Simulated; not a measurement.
# The 3-layer silicene (AB) between two gates, part 3 of 4

How do the bands of the 3-layer silicene (AB) follow a displacement field between two gates?

Plane-wave DFT, PBE-D3(BJ), built-in PAW (the session's first sound run).

So far. Step 5 (Gated layer, displacement field -1.81 V/nm): There is no gap.

**6. Gated layer, displacement field 3.62 V/nm**

The input, input.yaml:

```yaml
crystal:
  lattice:
    - [3.8217601887, 0.0, 0.0]
    - [-1.9108800943, 3.3097414106, 0.0]
    - [0.0, 0.0, 44.2669094951]
  atoms:
    - { symbol: Si, position: [0.6666666667, 0.3333333333, 0.4213079298] }
    - { symbol: Si, position: [0.3333333333, 0.6666666667, 0.4358777732] }
    - { symbol: Si, position: [0.0, 0.0, 0.4909910359] }
    - { symbol: Si, position: [0.6666666667, 0.3333333333, 0.5085670216] }
    - { symbol: Si, position: [0.6666666667, 0.3333333333, 0.5630673292] }
    - { symbol: Si, position: [0.3333333333, 0.6666666667, 0.5786920702] }
  periodic: [true, true, false]
  symmetry: { detect: true }
kpoints:
  mp_grid: { grid: [42, 42, 1] }
  band_path:
    path: [[0, 0, 0], [0.5, 0, 0], [0.33333333, 0.33333333, 0], [0, 0, 0]]
    npoints: 16
hamiltonian:
  xc: pbe
  dispersion: d3bj
scf:
  occupations: { method: fermi_dirac, width: 0.05 }
  convergence: { dr2_threshold: 1.0e-10 }
output:
  forces: true
  eigenvalues: true
  write_potential: true
  write_density: true
  volumetric_format: npy
external_charges:
  - { charge: 0, barrier: 10, axis: 3, height: 28.117, sigma: 0.25 }
  - { charge: -0.025298, axis: 3, height: 29.617, sigma: 0.33 }
  - { charge: 0, barrier: 10, axis: 3, height: 16.15, sigma: 0.25 }
  - { charge: 0.025298, axis: 3, height: 14.65, sigma: 0.33 }
```

On the command line:

```sh
> dft run input.yaml --threads 4 --pin off --max-ram 6144MiB --backend cpu --events-out ev --progress --plain --runs-dir out
```

Numbers of over 12 decimals in the logs are rounded to 6 here.

Output:

```text
[...]
Crystal: 6 atoms, lattice volume = 559.934 Å³
Basis set: ecut = 420 eV, 10935 PW (Γ), exchange–correlation on 54×54×600 points (8 copies of the dense FFT grid, shifted against one another)
Bands: 18, of which v1, the nominal top of the filled ones, is band 12 counted from 1 (11 counted from 0)
Symmetry: 6 space group operations
[...]
k-points: 169 of 1764 (time reversal used)
[...]
--- Band table (eV; the first three rows and the last of 169) ---
  k-point 0: bands = [... 8 lower, -5.1029, -4.9998, -4.6280, -4.6280, -2.8382, -2.0846, -1.7551, -1.5188, ... 2 higher]
  k-point 1: bands = [... 8 lower, -5.1140, -4.9953, -4.6684, -4.6347, -2.8155, -2.0414, -1.7236, -1.5397, ... 2 higher]
  k-point 2: bands = [... 8 lower, -5.1487, -5.0444, -4.7499, -4.6558, -2.7701, -1.9435, -1.6668, -1.5401, ... 2 higher]
  k-point 168: bands = [... 8 lower, -8.3532, -6.7776, -4.9564, -4.7150, -4.4092, -4.0271, -0.7885, -0.7156, ... 2 higher]
[key lines of the parts left out:]
SCF converged after 11 iterations
Free energy (F): -3813.421818 eV
Fermi energy:    -4.254071 eV
```

The job ended after 84 s (4 threads of Arm Neoverse V1, shared host; peak memory 1.8 GiB; 5.5 min of CPU time).

Electronic bands along the path, in eV, zero at the Fermi level:

```
point  band 9  band 10  band 11  band 12  band 13  band 14  band 15  band 16
    Γ   -0.85    -0.75    -0.37    -0.37     1.42     2.17     2.50     2.74
    M   -2.30    -1.62    -1.61    -1.19    -0.07     0.66     1.33     2.03
    K   -4.10    -2.52    -0.70    -0.46    -0.16     0.23     3.47     3.54
    Γ   -0.85    -0.75    -0.37    -0.37     1.42     2.17     2.50     2.74
```

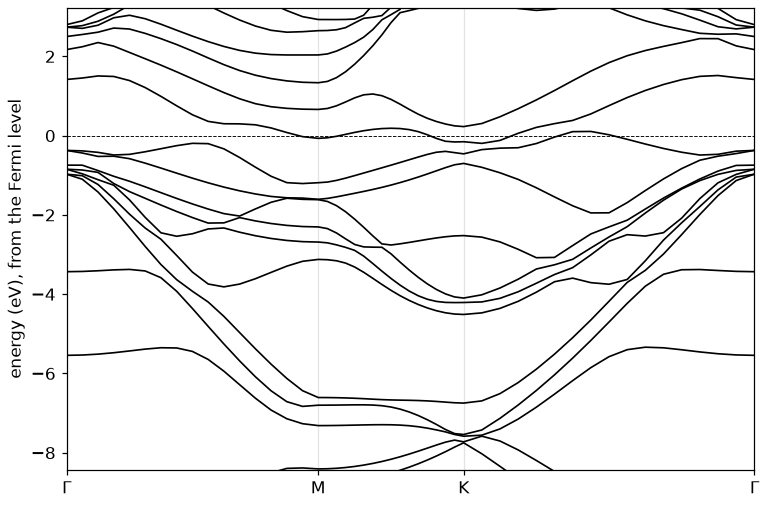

Electronic bands along the path.

There is no gap.

Of the bands kept, 2 cross the Fermi level on this path.

**7. Gated layer, displacement field -3.62 V/nm**

Changes to input.yaml since step 6:

```diff
@@ -28,2 +28,3 @@
   eigenvalues: true
+  dos: { projected: true, e_range: [-3, 3], de: 0.01 }
   write_potential: true
@@ -31,6 +32,7 @@
   volumetric_format: npy
+  elf: true
 external_charges:
   - { charge: 0, barrier: 10, axis: 3, height: 28.117, sigma: 0.25 }
-  - { charge: -0.025298, axis: 3, height: 29.617, sigma: 0.33 }
+  - { charge: 0.025298, axis: 3, height: 29.617, sigma: 0.33 }
   - { charge: 0, barrier: 10, axis: 3, height: 16.15, sigma: 0.25 }
-  - { charge: 0.025298, axis: 3, height: 14.65, sigma: 0.33 }
+  - { charge: -0.025298, axis: 3, height: 14.65, sigma: 0.33 }
```

Output:

```text
[...]
Crystal: 6 atoms, lattice volume = 559.934 Å³
Basis set: ecut = 420 eV, 10935 PW (Γ), exchange–correlation on 54×54×600 points (8 copies of the dense FFT grid, shifted against one another)
Bands: 18, of which v1, the nominal top of the filled ones, is band 12 counted from 1 (11 counted from 0)
Symmetry: 6 space group operations
[...]
k-points: 169 of 1764 (time reversal used)
[...]
--- Band table (eV; the first three rows and the last of 169) ---
  k-point 0: bands = [... 8 lower, -5.1164, -5.0328, -4.6451, -4.6451, -2.8490, -2.0980, -1.7783, -1.5361, ... 2 higher]
  k-point 1: bands = [... 8 lower, -5.1270, -5.0229, -4.6868, -4.6519, -2.8270, -2.0558, -1.7460, -1.5545, ... 2 higher]
  k-point 2: bands = [... 8 lower, -5.1607, -5.0660, -4.7726, -4.6731, -2.7834, -1.9598, -1.6853, -1.5522, ... 2 higher]
  k-point 168: bands = [... 8 lower, -8.3638, -6.7978, -4.9729, -4.7384, -4.3691, -4.0589, -0.8298, -0.7569, ... 2 higher]
[key lines of the parts left out:]
SCF converged after 12 iterations
Free energy (F): -3813.425331 eV
Fermi energy:    -4.288951 eV
```

Run time: 88 s. Hardware: 4 threads; peak memory 1.8 GiB.

There is no gap.

**8. Gated layer, displacement field 5.43 V/nm**

Changes to input.yaml since step 7:

```diff
@@ -35,4 +35,4 @@
   - { charge: 0, barrier: 10, axis: 3, height: 28.117, sigma: 0.25 }
-  - { charge: 0.025298, axis: 3, height: 29.617, sigma: 0.33 }
+  - { charge: -0.037947, axis: 3, height: 29.617, sigma: 0.33 }
   - { charge: 0, barrier: 10, axis: 3, height: 16.15, sigma: 0.25 }
-  - { charge: -0.025298, axis: 3, height: 14.65, sigma: 0.33 }
+  - { charge: 0.037947, axis: 3, height: 14.65, sigma: 0.33 }
```

Output:

```text
[...]
Crystal: 6 atoms, lattice volume = 559.934 Å³
Basis set: ecut = 420 eV, 10935 PW (Γ), exchange–correlation on 54×54×600 points (8 copies of the dense FFT grid, shifted against one another)
Bands: 18, of which v1, the nominal top of the filled ones, is band 12 counted from 1 (11 counted from 0)
Symmetry: 6 space group operations
[...]
k-points: 169 of 1764 (time reversal used)
[...]
--- Band table (eV; the first three rows and the last of 169) ---
  k-point 0: bands = [... 8 lower, -5.1059, -4.9983, -4.6299, -4.6299, -2.8421, -2.0880, -1.7559, -1.5209, ... 2 higher]
  k-point 1: bands = [... 8 lower, -5.1171, -4.9951, -4.6701, -4.6366, -2.8193, -2.0446, -1.7245, -1.5424, ... 2 higher]
  k-point 2: bands = [... 8 lower, -5.1520, -5.0454, -4.7508, -4.6577, -2.7734, -1.9462, -1.6685, -1.5436, ... 2 higher]
  k-point 168: bands = [... 8 lower, -8.3568, -6.7788, -4.9589, -4.7155, -4.4254, -4.0250, -0.7848, -0.7128, ... 2 higher]
[key lines of the parts left out:]
SCF converged after 11 iterations
Free energy (F): -3813.391666 eV
Fermi energy:    -4.251840 eV
```

The job ended after 86 s (4 threads; peak memory 1.8 GiB).

Running mean over a fixed 2.5 Å (it still follows the layers) of the planar mean; beyond a gate it holds the 10 eV model barrier. Table of electron's electrostatic potential energy less the Fermi level by z:

```
z (Å)  electron's electrostatic potential energy less the Fermi level (eV)
    5                                                                 12.7
   10                                                                 12.7
   15                                                                 12.4
   20                                                                -4.32
   25                                                                -6.38
   30                                                                 15.7
   35                                                                 15.8
   40                                                                 15.8
```

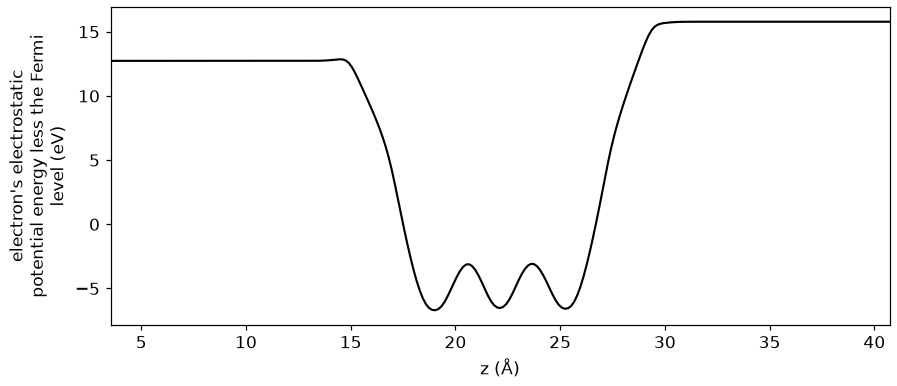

Electron's electrostatic potential energy less the Fermi level against z.

There is no gap.

**9. The series together**

This step: plane-wave DFT, PBE-D3(BJ), built-in PAW; response to a displacement field between two gates.

The potential behind each gate is read from every run and counted from the uncharged case.

This step gave:

```yaml
electrostatic_distance_between_the_gates: 5.488 Å
geometric_distance_between_the_gates: 14.97 Å
```

Electron's potential behind the upper gate less behind the lower, less the value without field. The step of the electron's potential energy between the gates by displacement field D/eps0:

```
displacement field D/eps0 (V/nm)  step of the electron's potential energy between the gates (eV)
                           -3.62                                                           -1.99
                           -1.81                                                          -0.993
                            0.00                                                               0
                            1.81                                                           0.993
                            3.62                                                            1.99
                            5.43                                                            2.98
```

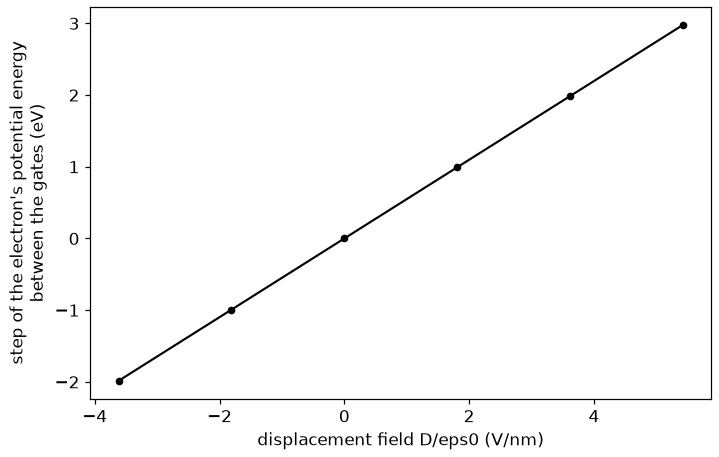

Step of the electron's potential energy between the gates against displacement field D/eps0.

By hand: 5.43 V/nm over the 14.97 Å between the sheets would give 8.12 V in vacuum; the run has 2.98 V, as over 5.49 Å.

**10. The same run with other settings**

This step: plane-wave DFT, PBE-D3(BJ), built-in PAW, but for the change named below.

A run with a changed input: it repeats the earlier run at 1.81 V/nm with scf.eigensolver.kind to davidson, basis.precision to f64 and hamiltonian.xc from pbe to lda.

input.yaml, the sections that differ from step 8:

```yaml
hamiltonian:
  xc: lda
  dispersion: d3bj
scf:
  occupations: { method: fermi_dirac, width: 0.05 }
  convergence: { dr2_threshold: 1.0e-10 }
  eigensolver: { kind: davidson }
output:
  forces: true
  eigenvalues: true
  write_potential: true
  write_density: true
  volumetric_format: npy
external_charges:
  - { charge: 0, barrier: 10, axis: 3, height: 28.117, sigma: 0.25 }
  - { charge: -0.012649, axis: 3, height: 29.617, sigma: 0.33 }
  - { charge: 0, barrier: 10, axis: 3, height: 16.15, sigma: 0.25 }
  - { charge: 0.012649, axis: 3, height: 14.65, sigma: 0.33 }
basis:
  precision: f64
# crystal, kpoints: as in step 8
```

Output:

```text
Warning: the engine holds no damping parameters fitted to this dispersion correction and functional, so the run takes those fitted to pbe (hamiltonian.dispersion, under Limitations)
[...]
Crystal: 6 atoms, lattice volume = 559.934 Å³
Basis set: ecut = 420 eV, 10935 PW (Γ)
Bands: 18, of which v1, the nominal top of the filled ones, is band 12 counted from 1 (11 counted from 0)
Symmetry: 6 space group operations
[...]
k-points: 169 of 1764 (time reversal used)
[...]
SCF iter  12: F=-3650.285534 eV  HF=-3650.285534 eV  |F-HF|=4.55e-13  |Δ(HF+E_count)|=  2.27e-12  Δρ=3.46e-8  dr2=2.28e-11  ethr=1.00e-12  ⟨swp⟩=3.6  Hψ=6127  notcnv=0
the search or the solves at the SCF's close may have found levels that the self-consistency loop had missed (the run counts none). By its estimate they hold under 1e-12 electrons; where the run keeps them, the occupations were computed again with them
[...]
SCF 1 converged in 12 iterations: F = -3650.285534 eV  dr2 = 2.28e-11
  Residual-converged pass: ⟨swp⟩=10.8  Hψ=20723  notcnv=0  max |occ|·‖R‖ = 1.0e-8 eV (tolerance 1.0e-8 eV)  dr2=3.08e-11  dr2_onsite=3.11e-13  max |Δocc| = 3.6e-8
[...]
SCF converged after 12 iterations
Free energy (F): -3650.285534 eV
[...]
Internal energy: -3650.266509 eV  (E = F + TS)
E sigma→0 (E₀):  -3650.276021 eV
Entropy (-TS):   -0.019025 eV (-3.171 meV/atom)
Fermi energy:    -4.437586 eV
[...]
--- Forces (eV/Å), atoms and charges each counted from 1 ---
  atom   1  Si    -0.00000000     0.00000000     0.37106755
  atom   2  Si     0.00000000    -0.00000000     0.03223561
  atom   3  Si    -0.00000000     0.00000000     0.07436561
  atom   4  Si    -0.00000000     0.00000000    -0.00688766
  atom   5  Si     0.00000000     0.00000000    -0.05296881
  atom   6  Si     0.00000000     0.00000000    -0.40294537
  external charge   1     0.00000000     0.00000000     0.20428230
  external charge   2     0.00000000     0.00000000    -0.00114733
  external charge   3     0.00000000     0.00000000    -0.21944001
  external charge   4     0.00000000     0.00000000     0.00114111
  max |Σ_I F_I| component, the external charges' with the atoms': 2.97e-4 eV/Å
--- Band table (eV; the first three rows and the last of 169) ---
  k-point 0: bands = [... 8 lower, -5.2546, -5.2036, -4.7789, -4.7789, -3.0578, -2.3549, -2.0121, -1.7341, ... 2 higher]
  k-point 1: bands = [... 8 lower, -5.2657, -5.1913, -4.8222, -4.7856, -3.0318, -2.3100, -1.9810, -1.7311, ... 2 higher]
  k-point 2: bands = [... 8 lower, -5.3005, -5.2325, -4.9154, -4.8066, -2.9786, -2.2050, -1.9074, -1.7542, ... 2 higher]
  k-point 168: bands = [... 8 lower, -8.5321, -6.9387, -5.1322, -4.8982, -4.5598, -4.2016, -1.0147, -0.9531, ... 2 higher]
```

Wall time 1.8 min (4 threads); peak memory 1.2 GiB; 7.1 min of CPU time.

This step gave:

```
energy at zero smearing                                                             : -3650.2760 eV
potential beyond the upper barrier and gate, less the barrier, from the Fermi level : 4.965 eV
```

The electronic bands at the labelled points (eV, zero at the Fermi level):

```
point  band 9  band 10  band 11  band 12  band 13  band 14  band 15  band 16
    Γ   -0.82    -0.77    -0.34    -0.34     1.38     2.08     2.43     2.70
    M   -2.27    -1.61    -1.58    -1.17    -0.07     0.63     1.27     1.98
    K   -4.09    -2.50    -0.69    -0.46    -0.12     0.24     3.42     3.48
    Γ   -0.82    -0.77    -0.34    -0.34     1.38     2.08     2.43     2.70
```

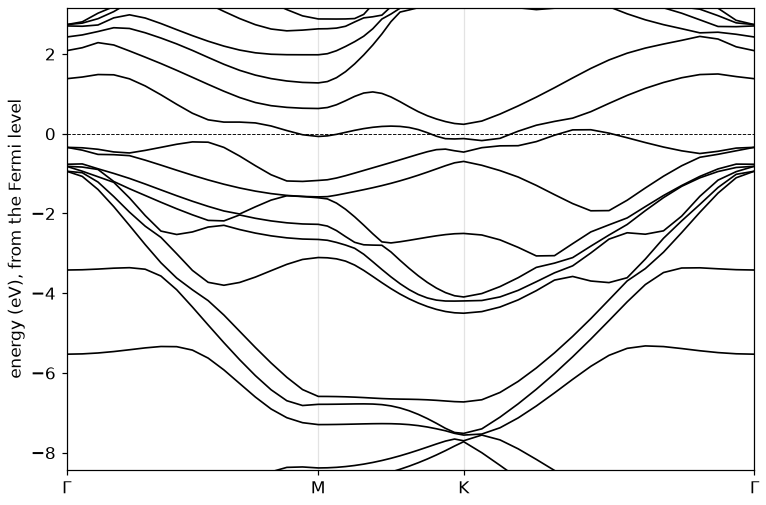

Electronic bands along the path.

Force by atom:

```
atom  x (eV/Å)  y (eV/Å)  z (eV/Å)   size
 Si1     0.000     0.000     0.371  0.371
 Si2     0.000     0.000     0.032  0.032
 Si3     0.000     0.000     0.074  0.074
 Si4     0.000     0.000    -0.007  0.007
 Si5     0.000     0.000    -0.053  0.053
 Si6     0.000     0.000    -0.403  0.403
```

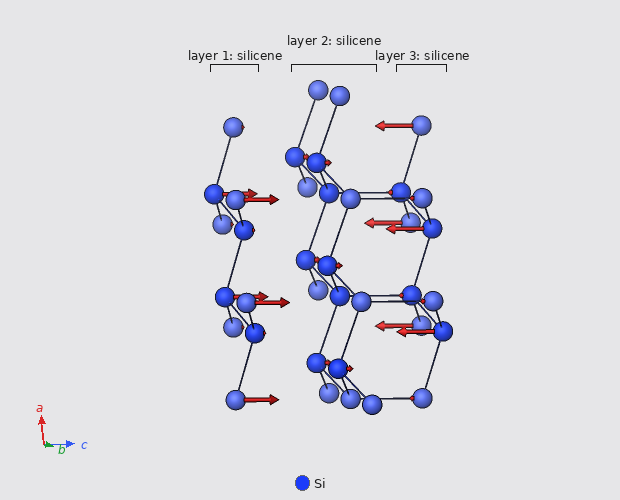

Force as arrows, the longest 0.403 eV/Å. 2×1×1 cells are drawn. Some periodic images of atoms are drawn too.

```
                                                                                quantity  this run  earlier run  difference
potential beyond the upper barrier and gate, less the barrier, from the Fermi level (eV)     4.965        4.790        0.17
```

It moves by +0.175 eV.

[end of part 3 of 4]

[Logs are printed without paths, hosts, clocks, repeated set-up lines and the standing remarks that a program may print on its own settings, such as how far it seeks lower states.]

[Hosts, paths, dates, database ids (printed as entryN), source tags and the programs' standing remarks are cut or masked in the printed files.]

[Maps of the electrostatic potential energy from the program leave out the sawtooth potential of an applied field or a dipole correction, so their vacuum need not be flat; planar profiles and work functions include it.]
